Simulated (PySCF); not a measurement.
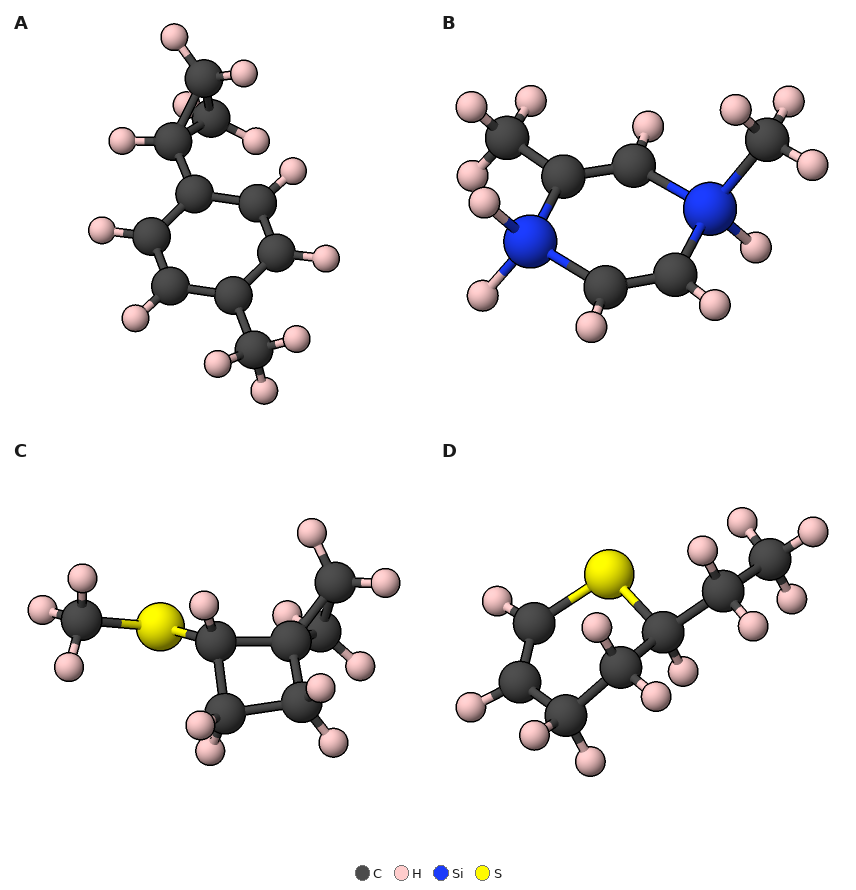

Simulated data, not a measurement (program: PySCF).

> Match each picture to its SMILES.
(1) CS[C@H]1CCC12CC2
(2) CC[C@H]1CCC=CS1
(3) Cc1ccc(C2CC2)cc1
(4) CC1=C[Si@@H](C)C=C[SiH2]1

A is (3), B is (4), C is (1), D is (2).

Cost: 4 timed runs behind this (inputs of 20 to 22 atoms) needed 89 s to 4.4 min of wall time each, on one thread (processor not recorded).
